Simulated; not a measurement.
**Run report: CF₂, single-point calculation**

The run: single-point calculation of CF₂. Method and program: FCI/ANO-RCC-MB, RHF, sfX2C.

Some settings of this run were made unusual or wrong on purpose.

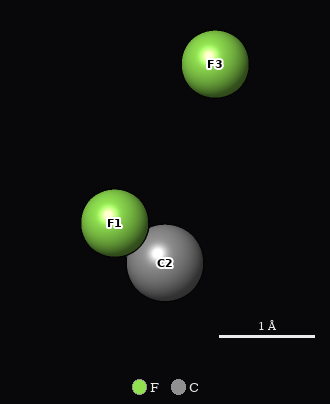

The structure as given in the input (ball-and-stick view, seen at an oblique angle; atoms are numbered from 1 in the order of the input). Sticks are drawn by distance; a stretched bond gets none, so the picture shows separate pieces.

The input
```yaml
crystal:
  periodic: [false, false, false]
  atoms:
    - {symbol: F, position_ang: [0.569358, 1.748538, 0.506880]}
    - {symbol: C, position_ang: [0.688212, -0.573336, 0.315270]}
    - {symbol: F, position_ang: [-1.257552, -1.175202, -0.822150]}
basis:
  gaussian: {orbitals: ANO-RCC-MB.json, symmetry_tolerance_ang: 0.01}
correlation: {method: fci, electrons: all}
accuracy: high
scf: {lower_state_search: off}
```

Machine: 1 thread of Arm Neoverse V1, 24 GiB of memory available, shared host.

Run as:
```bash
dft run run.yaml --threads 1 --pin off --max-ram 3480MiB --events-out events.jsonl --progress --plain --runs-dir runs
```

Output
```
Functional definition: HF
  name "HF"
  exchange = exact_x
  correlation = 0
these checks for a lower state are left out or cut short: stability, starts, cluster_reference, orbital_swaps, neighbouring_geometries, increment
251 factors; integrals over basis functions are off by at most 1.9e-9 eV
mean field evaluation 1: about -6422.3389 eV, gradient 2.0e1 eV
mean field evaluation 2: about -6422.3869 eV, gradient 2.0e1 eV
mean field evaluation 4: about -6431.9119 eV, gradient 1.9e1 eV
mean field evaluation 8: about -6431.9118 eV, gradient 1.9e1 eV
mean field evaluation 16: about -6434.0507 eV, gradient 2.8e-8 eV
mean field -6434.05066800 eV, -236.4470008930 hartree, gradient 2.9e-8 eV, S^2 0.000000; 0 other end points of the search recorded, 0 dependent functions left out
reference -6434.05066800 eV, -236.4470008930 hartree; 12, 12 occupied and 3, 3 virtual orbitals, 251 factors
state -6441.98578473 eV, -236.7386110541 hartree
Total energy: -6441.98578473 eV, -236.7386110541 hartree
Relativity: scalar
Checks for a lower state left out: stability, starts, cluster_reference, orbital_swaps, neighbouring_geometries, increment
```

Outcome

- outcome: converged
- total energy: −236.738611 hartree
- SCF energy: −236.447001 hartree
- correlation energy: −0.291610 hartree
- basis functions: 15
- wall time: 2.4 s
- peak memory: 0.19 GiB

What went wrong

Some settings of this run were drawn to be unusual or wrong (scale set to 1.8 (from 1)). It converged; results that depend on the unusual settings are not reference values.
